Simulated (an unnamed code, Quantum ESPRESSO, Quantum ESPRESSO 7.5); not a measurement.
## Os(0001), 4 layers, one monolayer of Pt on hcp sites: vacuum level and surface dipole

How much energy does it take to lift an electron out of Os(0001), 4 layers, one monolayer of Pt on hcp sites, and how far do the settings matter?

Method: plane-wave DFT, PBE, GBRV ultrasoft pseudopotentials (geometry and cross-check by the unnamed code with PAW datasets; geometry under PBE), in Quantum ESPRESSO 7.5.

## (1) Set-up

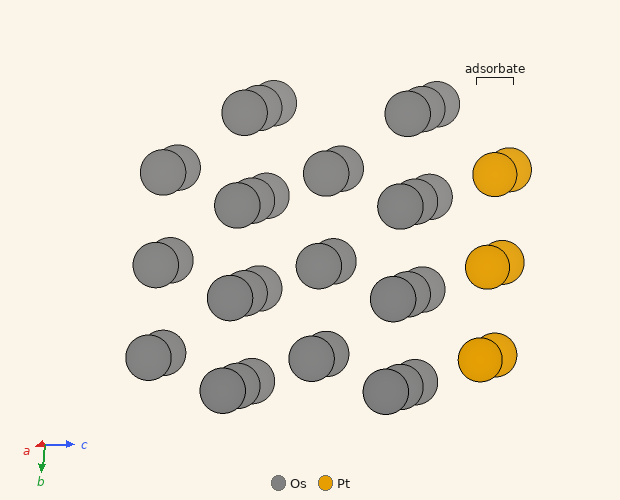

The starting structure, seen from the side, with the c axis across the page (osmium grey, platinum orange). 2×3×1 cells are drawn. Some periodic images of atoms are drawn too.

The cell holds 5 atoms: 4 Os and 1 Pt. Cell: a = 2.740 Å, b = 2.740 Å, c = 25.490 Å, α = 90.0°, β = 90.0°, γ = 60.0°. It derives from Os. Vacuum lies along c.

## (2) Geometry from the unnamed code

The geometry comes first, from a plane-wave PAW code, so that the later runs on this slab share one structure.

input.yaml reads:

```yaml
crystal:
  lattice:
    - [2.74, 0.0, 0.0]
    - [1.37, 2.3729096064, 0.0]
    - [0.0, 0.0, 25.48969]
  atoms:
    - { symbol: Os, position: [0.6666666667, 0.6666666667, 0.3256218495] }
    - { symbol: Os, position: [0.0, 0.0, 0.4104887113] }
    - { symbol: Os, position: [0.6666666667, 0.6666666667, 0.4953555732] }
    - { symbol: Os, position: [0.0, 0.0, 0.580222435] }
    - { symbol: Pt, position: [0.6666666667, 0.6666666667, 0.6708589158] }
kpoints:
  mp_grid: { grid: [12, 12, 1] }
hamiltonian:
  xc: pbe
scf:
  occupations: { method: fermi_dirac, width: 0.1 }
  convergence: { dr2_threshold: 1.0e-08 }
efield:
  axis: 3
  dipole_correction: true
  ramp_position: 0.97
  ramp_width: 0.04
relax:
  f_tol: 0.01
  constraints: [{ sites: [0, 1] }]
output:
  write_potential: true
  write_density: true
  volumetric_format: npy
```

Launch:

```sh
$ dft run input.yaml --threads 4 --pin off --max-ram 8192MiB --backend cpu --events-out ev --progress --plain --runs-dir out
```

Numbers of over 12 decimals in the logs are rounded to 6 here.

The log of the run:

```text
Engine: dft, aarch64-unknown-linux-gnu
Pseudopotentials: kind: paw
Pseudopotential: Os, paw, valence charge 16, recommended cutoff 420 eV (normal), Os.paw
Pseudopotential: Pt, paw, valence charge 18, recommended cutoff 420 eV (normal), Pt.paw
Functional definition: PBE
  parameter kappa = 0.804
  parameter beta = 0.066725
  exchange = pbe_x(kappa = kappa, mu = beta*pi^2/3)
  correlation = pbe_c(beta = beta)
Crystal: 5 atoms, lattice volume = 165.728 Å³
Basis set: ecut = 420 eV, 3235 PW (Γ), exchange–correlation on 40×40×360 points (8 copies of the dense FFT grid, shifted against one another)
Bands: 50, of which v1, the nominal top of the filled ones, is band 41 counted from 1 (40 counted from 0)
Symmetry: 6 space group operations
Space group: P3m1 (ITA 156), of the structure as read, at distance tolerance 5.5e-5 Å
k-points: 19 of 144 (time reversal used)
Non-local potential: Os, projectors of the file, l = 0: 3, l = 1: 2, l = 2: 2, l = 3: 1
Non-local potential: Pt, projectors of the file, l = 0: 3, l = 1: 2, l = 2: 2, l = 3: 1
PAW form: soft (Blöchl's): semilocal exchange-correlation on the pseudo side does not see the compensation charge
PAW one-centre angular grid: Os, 590 points (default); XC on 64 Gauss nodes
PAW one-centre angular grid: Pt, 590 points (default); XC on 64 Gauss nodes
Initial density: superposition of atomic densities (neutral atoms: chi_scale 0, normalization atom), corrected by the library's trained network
Initial wavefunctions: pseudopotential atomic-orbital guess
Functional: x = pbe(κ = 0.804, μ = 0.219515), c = pbe(β = 0.066725)
SCF iter   1: F=—  HF=-58059.447298 eV  |F-HF|=—  |Δ(HF+E_count)|=         —  Δρ=8.69e-3  dr2=1.40e0  ethr=1.77e-3  p=0.018 e·Å  D=1.93e-2 V/Å  ΔV_dip=-0.49 eV  dr2_dipole=4.92e-1  V_vac-E_F(+/−)=4.96/5.45 eV  ⟨swp⟩=8.2  Hψ=4413  notcnv=0  defer=3
efield: sawtooth ramp at fractional position 0.9700 (set: `efield.ramp_position`, or a place that a band, a saddle search or an elastic batch's reference lends), width 0.0400; the density the first Hamiltonian is built on has a dipole p = 0.018 e·Å; the dipole correction subtracts the counter field D = 1.93e-2 V/Å, which shifts the + side's vacuum level by -0.49 eV against the − side's; the planar-averaged density in the ramp window peaks in size at 4.3e-5 e/Å³
preconditioner: auto → LDOS  [metal: Δε(μ)=0.025 eV  Ē_g=6.055 eV  σ=0.100 eV  W_gap=0.06  n_scr=18 (ndim 8)  ℏωp=18.7 eV  f_vac=0.514  D(μ)=4.26/eV (n_scr^D=16)  β→1.0]
SCF iter   2: F=—  HF=-58059.437314 eV  |F-HF|=—  |Δ(HF+E_count)|=   9.98e-3  Δρ=3.16e-3  dr2=2.83e-2  ethr=1.71e-3  p=-0.003 e·Å  D=-3.80e-3 V/Å  ΔV_dip=0.10 eV  dr2_dipole=1.48e-5  V_vac-E_F(+/−)=5.43/5.33 eV  ⟨swp⟩=1.8  Hψ=1137  notcnv=0  defer=6
SCF iter   3: F=—  HF=-58059.435000 eV  |F-HF|=—  |Δ(HF+E_count)|=   2.31e-3  Δρ=1.76e-3  dr2=1.84e-2  ethr=3.45e-5  p=0.000 e·Å  D=3.11e-4 V/Å  ΔV_dip=-0.01 eV  dr2_dipole=1.10e-3  V_vac-E_F(+/−)=5.40/5.41 eV  ⟨swp⟩=3.2  Hψ=2024  notcnv=0  defer=6
SCF iter   4: F=—  HF=-58059.432044 eV  |F-HF|=—  |Δ(HF+E_count)|=   2.96e-3  Δρ=7.31e-4  dr2=1.71e-3  ethr=2.24e-5  p=-0.001 e·Å  D=-1.26e-3 V/Å  ΔV_dip=0.03 eV  dr2_dipole=9.96e-5  V_vac-E_F(+/−)=5.41/5.38 eV  ⟨swp⟩=2.0  Hψ=1338  notcnv=0  defer=6
SCF iter   5: F=—  HF=-58059.431800 eV  |F-HF|=—  |Δ(HF+E_count)|=   2.43e-4  Δρ=1.51e-4  dr2=7.05e-5  ethr=2.08e-6  p=-0.002 e·Å  D=-1.95e-3 V/Å  ΔV_dip=0.05 eV  dr2_dipole=2.05e-6  V_vac-E_F(+/−)=5.42/5.37 eV  ⟨swp⟩=2.2  Hψ=1414  notcnv=0  defer=6
SCF iter   6: F=—  HF=-58059.431811 eV  |F-HF|=—  |Δ(HF+E_count)|=   1.04e-5  Δρ=5.14e-5  dr2=1.80e-5  ethr=8.60e-8  p=-0.002 e·Å  D=-2.17e-3 V/Å  ΔV_dip=0.06 eV  dr2_dipole=3.15e-7  V_vac-E_F(+/−)=5.42/5.36 eV  ⟨swp⟩=2.6  Hψ=1830  notcnv=0  defer=6
SCF iter   7: F=—  HF=-58059.431810 eV  |F-HF|=—  |Δ(HF+E_count)|=   1.30e-6  Δρ=2.16e-5  dr2=2.75e-6  ethr=2.20e-8  p=-0.002 e·Å  D=-2.24e-3 V/Å  ΔV_dip=0.06 eV  dr2_dipole=7.21e-8  V_vac-E_F(+/−)=5.42/5.36 eV  ⟨swp⟩=2.1  Hψ=1327  notcnv=0  defer=6
SCF iter   8: F=—  HF=-58059.431821 eV  |F-HF|=—  |Δ(HF+E_count)|=   1.12e-5  Δρ=6.45e-6  dr2=1.85e-7  ethr=3.35e-9  p=-0.002 e·Å  D=-2.28e-3 V/Å  ΔV_dip=0.06 eV  dr2_dipole=5.14e-9  V_vac-E_F(+/−)=5.42/5.36 eV  ⟨swp⟩=2.9  Hψ=1898  notcnv=0  defer=6
SCF iter   9: F=-58059.431821 eV  HF=-58059.431821 eV  |F-HF|=4.96e-8  |Δ(HF+E_count)|=   1.10e-8  Δρ=2.12e-6  dr2=9.56e-9  ethr=1.22e-11  p=-0.002 e·Å  D=-2.30e-3 V/Å  ΔV_dip=0.06 eV  dr2_dipole=6.85e-10  V_vac-E_F(+/−)=5.42/5.36 eV  ⟨swp⟩=9.6  Hψ=7765  notcnv=0
SCF 1 converged in 9 iterations: F = -58059.431821 eV  dr2 = 9.56e-9
  greatest PAW one-centre occupation: 1.000 electrons in one spin orbital (limit 2), on the Pt atom at site 4 (counted from 0), in its partial waves of l = 0
relax step   1: F+E_penalty+E_count = -58059.43182082 eV  Δ(F+E_penalty+E_count) = +0.000e0 eV  max|allowed force component| = 6.295e-1 eV/Å  Δτ_max = 0.0000 Å  (9 SCF iters, accepted)
Initial density: handed on by an earlier stage of this run
Initial wavefunctions: those handed on with the density
iter 1 solved again at ethr=1.31e-4 eV; its pass at ethr=3.10e-3 eV (dr2=1.07e-1 eV) is discarded
SCF iter   1: F=—  HF=-58059.433190 eV  |F-HF|=—  |Δ(HF+E_count)|=         —  Δρ=5.64e-3  dr2=1.10e-1  ethr=1.31e-4  p=-0.002 e·Å  D=-2.29e-3 V/Å  ΔV_dip=0.06 eV  dr2_dipole=1.04e-2  V_vac-E_F(+/−)=5.40/5.35 eV  ⟨swp⟩=2.0  Hψ=3655  notcnv=0  defer=4
efield: sawtooth ramp at fractional position 0.9700 (set: `efield.ramp_position`, or a place that a band, a saddle search or an elastic batch's reference lends), width 0.0400; the density the first Hamiltonian is built on has a dipole p = -0.002 e·Å; the dipole correction subtracts the counter field D = -2.29e-3 V/Å, which shifts the + side's vacuum level by +0.06 eV against the − side's; the planar-averaged density in the ramp window peaks in size at 3.8e-6 e/Å³
preconditioner: auto → LDOS  [metal: Δε(μ)=0.016 eV  Ē_g=6.109 eV  σ=0.100 eV  W_gap=0.04  n_scr=18 (ndim 8)  ℏωp=18.7 eV  f_vac=0.516  D(μ)=4.15/eV (n_scr^D=16)  β→1.0]
SCF iter   2: F=—  HF=-58059.449883 eV  |F-HF|=—  |Δ(HF+E_count)|=   1.67e-2  Δρ=4.98e-3  dr2=1.43e-1  ethr=1.31e-4  p=-0.007 e·Å  D=-8.00e-3 V/Å  ΔV_dip=0.20 eV  dr2_dipole=1.61e-3  V_vac-E_F(+/−)=5.54/5.33 eV  ⟨swp⟩=2.6  Hψ=1863  notcnv=0  defer=4
SCF iter   3: F=—  HF=-58059.421925 eV  |F-HF|=—  |Δ(HF+E_count)|=   2.80e-2  Δρ=9.33e-4  dr2=3.63e-3  ethr=1.31e-4  p=-0.004 e·Å  D=-4.19e-3 V/Å  ΔV_dip=0.11 eV  dr2_dipole=8.12e-4  V_vac-E_F(+/−)=5.45/5.34 eV  ⟨swp⟩=2.2  Hψ=1498  notcnv=0  defer=4
[...]
SCF iter   3: F=—  HF=-58059.445183 eV  |F-HF|=—  |Δ(HF+E_count)|=   9.23e-3  Δρ=4.67e-4  dr2=1.29e-3  ethr=5.91e-5  p=-0.002 e·Å  D=-2.12e-3 V/Å  ΔV_dip=0.05 eV  dr2_dipole=6.89e-4  V_vac-E_F(+/−)=5.40/5.35 eV  ⟨swp⟩=2.0  Hψ=1361  notcnv=0  defer=5
SCF iter   4: F=—  HF=-58059.445095 eV  |F-HF|=—  |Δ(HF+E_count)|=   8.81e-5  Δρ=2.46e-4  dr2=2.65e-4  ethr=1.58e-6  p=-0.002 e·Å  D=-2.67e-3 V/Å  ΔV_dip=0.07 eV  dr2_dipole=1.00e-6  V_vac-E_F(+/−)=5.41/5.35 eV  ⟨swp⟩=3.0  Hψ=1868  notcnv=0  defer=5
SCF iter   5: F=—  HF=-58059.445034 eV  |F-HF|=—  |Δ(HF+E_count)|=   6.13e-5  Δρ=4.47e-5  dr2=6.90e-6  ethr=3.23e-7  p=-0.002 e·Å  D=-2.69e-3 V/Å  ΔV_dip=0.07 eV  dr2_dipole=6.51e-8  V_vac-E_F(+/−)=5.41/5.35 eV  ⟨swp⟩=2.4  Hψ=1526  notcnv=0  defer=5
SCF iter   6: F=—  HF=-58059.445060 eV  |F-HF|=—  |Δ(HF+E_count)|=   2.62e-5  Δρ=1.90e-5  dr2=6.78e-7  ethr=8.42e-9  p=-0.003 e·Å  D=-2.75e-3 V/Å  ΔV_dip=0.07 eV  dr2_dipole=7.63e-13  V_vac-E_F(+/−)=5.42/5.35 eV  ⟨swp⟩=3.1  Hψ=1926  notcnv=0  defer=5
SCF iter   7: F=—  HF=-58059.445061 eV  |F-HF|=—  |Δ(HF+E_count)|=   8.15e-7  Δρ=7.04e-6  dr2=1.91e-7  ethr=8.27e-10  p=-0.003 e·Å  D=-2.78e-3 V/Å  ΔV_dip=0.07 eV  dr2_dipole=7.66e-9  V_vac-E_F(+/−)=5.42/5.35 eV  ⟨swp⟩=2.7  Hψ=1668  notcnv=0  defer=5
SCF iter   8: F=—  HF=-58059.445061 eV  |F-HF|=—  |Δ(HF+E_count)|=   1.48e-7  Δρ=1.91e-6  dr2=1.89e-8  ethr=2.33e-10  p=-0.003 e·Å  D=-2.79e-3 V/Å  ΔV_dip=0.07 eV  dr2_dipole=1.59e-9  V_vac-E_F(+/−)=5.42/5.35 eV  ⟨swp⟩=2.5  Hψ=1494  notcnv=0  defer=5
SCF iter   9: F=-58059.445061 eV  HF=-58059.445061 eV  |F-HF|=5.25e-9  |Δ(HF+E_count)|=   5.33e-9  Δρ=5.91e-7  dr2=1.43e-9  ethr=1.22e-11  p=-0.003 e·Å  D=-2.79e-3 V/Å  ΔV_dip=0.07 eV  dr2_dipole=4.83e-11  V_vac-E_F(+/−)=5.42/5.35 eV  ⟨swp⟩=10.8  Hψ=6713  notcnv=0
SCF 3 converged in 9 iterations: F = -58059.445061 eV  dr2 = 1.43e-9
relax step   3: F+E_penalty+E_count = -58059.44506114 eV  Δ(F+E_penalty+E_count) = -1.324e-2 eV  max|allowed force component| = 8.619e-2 eV/Å  Δτ_max = 0.0339 Å  (9 SCF iters, accepted)
SCF iter   1: F=—  HF=-58059.445315 eV  |F-HF|=—  |Δ(HF+E_count)|=         —  Δρ=2.91e-4  dr2=8.16e-4  ethr=2.14e-6  p=-0.003 e·Å  D=-2.79e-3 V/Å  ΔV_dip=0.07 eV  dr2_dipole=4.04e-4  V_vac-E_F(+/−)=5.42/5.35 eV  ⟨swp⟩=2.4  Hψ=1742  notcnv=0  defer=5
efield: sawtooth ramp at fractional position 0.9700 (set: `efield.ramp_position`, or a place that a band, a saddle search or an elastic batch's reference lends), width 0.0400; the density the first Hamiltonian is built on has a dipole p = -0.003 e·Å; the dipole correction subtracts the counter field D = -2.79e-3 V/Å, which shifts the + side's vacuum level by +0.07 eV against the − side's; the planar-averaged density in the ramp window peaks in size at 3.2e-6 e/Å³
preconditioner: auto → LDOS  [metal: Δε(μ)=0.018 eV  Ē_g=6.062 eV  σ=0.100 eV  W_gap=0.04  n_scr=18 (ndim 8)  ℏωp=18.7 eV  f_vac=0.515  D(μ)=4.11/eV (n_scr^D=16)  β→1.0]
SCF iter   2: F=—  HF=-58059.445317 eV  |F-HF|=—  |Δ(HF+E_count)|=   2.12e-6  Δρ=2.04e-4  dr2=2.51e-4  ethr=9.96e-7  p=-0.002 e·Å  D=-2.67e-3 V/Å  ΔV_dip=0.07 eV  dr2_dipole=2.36e-6  V_vac-E_F(+/−)=5.42/5.35 eV  ⟨swp⟩=2.0  Hψ=1513  notcnv=0  defer=5
SCF iter   3: F=—  HF=-58059.445274 eV  |F-HF|=—  |Δ(HF+E_count)|=   4.29e-5  Δρ=7.94e-5  dr2=3.56e-5  ethr=3.06e-7  p=-0.002 e·Å  D=-2.71e-3 V/Å  ΔV_dip=0.07 eV  dr2_dipole=2.06e-6  V_vac-E_F(+/−)=5.42/5.35 eV  ⟨swp⟩=3.4  Hψ=1865  notcnv=0  defer=5
SCF iter   4: F=—  HF=-58059.445270 eV  |F-HF|=—  |Δ(HF+E_count)|=   3.94e-6  Δρ=1.77e-5  dr2=9.82e-7  ethr=4.35e-8  p=-0.002 e·Å  D=-2.68e-3 V/Å  ΔV_dip=0.07 eV  dr2_dipole=3.09e-8  V_vac-E_F(+/−)=5.42/5.35 eV  ⟨swp⟩=2.4  Hψ=1501  notcnv=0  defer=5
SCF iter   5: F=—  HF=-58059.445275 eV  |F-HF|=—  |Δ(HF+E_count)|=   5.18e-6  Δρ=4.06e-6  dr2=8.84e-8  ethr=1.20e-9  p=-0.002 e·Å  D=-2.69e-3 V/Å  ΔV_dip=0.07 eV  dr2_dipole=4.45e-12  V_vac-E_F(+/−)=5.42/5.35 eV  ⟨swp⟩=2.7  Hψ=1830  notcnv=0  defer=5
SCF iter   6: F=-58059.445275 eV  HF=-58059.445275 eV  |F-HF|=2.93e-8  |Δ(HF+E_count)|=   1.71e-7  Δρ=1.29e-6  dr2=5.60e-9  ethr=1.22e-11  p=-0.002 e·Å  D=-2.70e-3 V/Å  ΔV_dip=0.07 eV  dr2_dipole=2.97e-10  V_vac-E_F(+/−)=5.42/5.35 eV  ⟨swp⟩=11.2  Hψ=7201  notcnv=0
SCF 4 converged in 6 iterations: F = -58059.445275 eV  dr2 = 5.60e-9
relax step   4: F+E_penalty+E_count = -58059.44527542 eV  Δ(F+E_penalty+E_count) = -2.143e-4 eV  max|allowed force component| = 5.463e-3 eV/Å  Δτ_max = 0.0041 Å  (6 SCF iters, accepted)
NSCF: frozen V_eff on 19 k-points
the band table was solved once a step of the walk had ended and its energy, with any forces and stress, was formed, with the checks that follow a solve (4329 applications of the Hamiltonian). They found nothing against the state; the energy, forces and stress were not computed again (output.eigenvalues in the input reference)
WARN: The output density's exchange-correlation potential varies sharply where the density is thin. Do not read a vacuum level from v_tot or v_xc, or from such a field of the output density. On a cell that repeats whose density bears no net charge and no dipole along the vacuum's axis use v_es (v_loc + v_h of the components); under efield.dipole_correction with no amplitude use v_es + v_field, which holds any externa [...]
SCF converged after 6 iterations
Free energy (F): -58059.445275 eV
Harris-Foulkes:  -58059.445275 eV  (|F-HF|=2.93e-8)
Internal energy: -58059.305524 eV  (E = F + TS)
E sigma→0 (E₀):  -58059.375400 eV
Entropy (-TS):   -0.139752 eV (-27.950 meV/atom)
Fermi energy:    7.887703 eV
Dipole field:    D = -0.002722 V/Å  (p = -0.002493 e·Å, saw-weighted, corrected)
Work function:   Φ+ = 5.4162 eV   Φ− = 5.3468 eV
Levels:          The Fermi level and band energies are counted from a zero that moves with the ramp; work functions are not
--- Per-component energies (eV) ---
  E_band       = -1815.780477
  E_kinetic    = 2880.955094
  E_local      = -134665.407072  (includes V_loc(G=0)·N_el)
  E_nonlocal   = 191.610209
  E_hartree    = 66169.143612
  E_xc         = -1325.842420
  E_vxc        = -1435.215488  (∫ρ·V_xc dr)
  E_paw        = -45500.708861  (= ΣΔE_a)
  E_vpaw       = -1126.056910  (= ΣTr[D̂ρ^β])
  E_aug_tail   = -0.000143  (compensation charges beyond the density's cutoff)
  E_efield     = 0.000003  (sawtooth field / dipole correction)
  E_vefield    = 0.059342  (∫n·V_field dr)
  E_ewald      = 54190.944052
  E_smearing   = -0.139752  (= −TS)
  E_closure    = -0.000000  (closes the sum)
  Σ components = -58059.445275   (vs F -58059.445275, Δ=0.00e0)
--- Forces (eV/Å), atoms counted from 1 ---
  atom   1  Os     0.00000000    -0.00000000     0.52695247
  atom   2  Os    -0.00000000     0.00000000    -0.52343361
  atom   3  Os     0.00000000    -0.00000000    -0.00351306
  atom   4  Os     0.00000000     0.00000000    -0.00545234
  atom   5  Pt    -0.00000000    -0.00000000     0.00546330
  max |Σ_I F_I| component: 1.68e-5 eV/Å
--- Band table (eV; the first three rows and the last of 19) ---
  k-point 0: bands = [... 37 lower, 5.6664, 5.6825, 6.5600, 6.5600, 7.2610, 7.2610, 7.4952, 8.1741, ... 5 higher]
  k-point 1: bands = [... 37 lower, 5.7932, 5.8375, 6.2250, 6.4696, 6.8382, 7.2104, 7.3424, 7.8607, ... 5 higher]
  k-point 2: bands = [... 37 lower, 5.8037, 5.9511, 6.0879, 6.3944, 6.6021, 7.0919, 7.2498, 8.1214, ... 5 higher]
  k-point 18: bands = [... 37 lower, 6.4133, 7.3261, 7.3946, 8.7985, 8.9782, 9.1279, 9.4272, 9.4565, ... 5 higher]
--- Relaxed structure (4 steps of the walk, 3 accepted, 0 SCFs on fresh bases) ---
  F+E_penalty+E_count = -58059.44527542 eV   max|allowed force component| = 5.463e-3 eV/Å
  atoms:
    - { symbol: Os, position: [0.666667, 0.666667, 0.3256218495] }
    - { symbol: Os, position: [-2.2204460493795594e-17, -2.22044604937956e-17, 0.4104887113] }
    - { symbol: Os, position: [0.666667, 0.666667, 0.496001] }
    - { symbol: Os, position: [-2.300977185448749e-17, -2.2204460493795604e-17, 0.579053] }
    - { symbol: Pt, position: [0.666667, 0.666667, 0.669802] }
```

Elapsed: 19 s, on 4 threads of Arm Neoverse V2, shared host; peak memory 0.52 GiB; 70 s of CPU time.

The steps of the relaxation:

| step | energy less that of the first step (eV) | largest force component (eV/Å) |
| --- | --- | --- |
| 1 | 0.0000 | 0.6295 |
| 2 | 0.0111 | 0.8142 |
| 3 | -0.0132 | 0.0862 |
| 4 | -0.0135 | 0.0055 |

Relaxation step 2 was tried and not accepted.

Forces are held to the 6 operations that the run works with; a distortion that breaks them can't arise in this run.

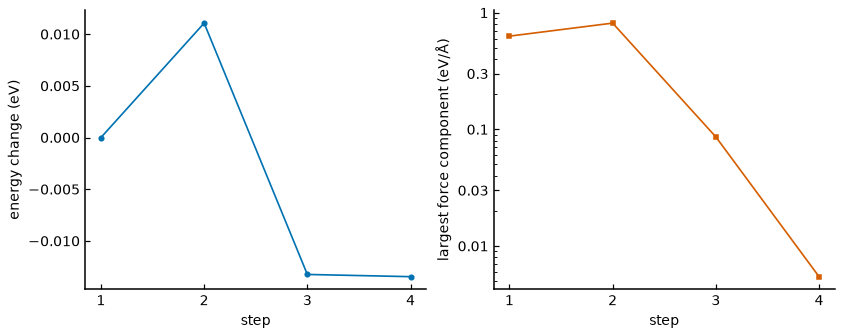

Energy and largest force along the relaxation.

The atoms that moved most (Å):

| atom | dx | dy | dz | length |
| --- | --- | --- | --- | --- |
| Os4 | 0.000 | 0.000 | -0.030 | 0.030 |
| Pt5 | 0.000 | 0.000 | -0.027 | 0.027 |
| Os3 | 0.000 | 0.000 | 0.016 | 0.016 |

The relaxation lowers the energy by 3 meV an atom. Held were the atoms numbered 1 and 2; the forces quoted are those on the free ones.

This step gave:

```
free energy                     : -58059.4453 eV
energy at zero smearing         : -58059.3754 eV
smearing term TS                : 0.1398 eV
Fermi energy                    : 7.888 eV
symmetry operations             : 6
work function of the upper face : 5.416 eV
work function of the lower face : 5.347 eV
dipole along the normal         : -0.002493 e·Å
```

[end of part 1 of 6]

[Logs are printed without paths, hosts, clocks, repeated set-up lines and the standing remarks that a program may print on its own settings, such as how far it seeks lower states.]

[Hosts, paths, dates, database ids (printed as entryN), source tags and the programs' standing remarks are cut or masked in the printed files.]

[Maps of the electrostatic potential energy from the unnamed code leave out the sawtooth potential of an applied field or a dipole correction, so their vacuum need not be flat; planar profiles and work functions include it.]
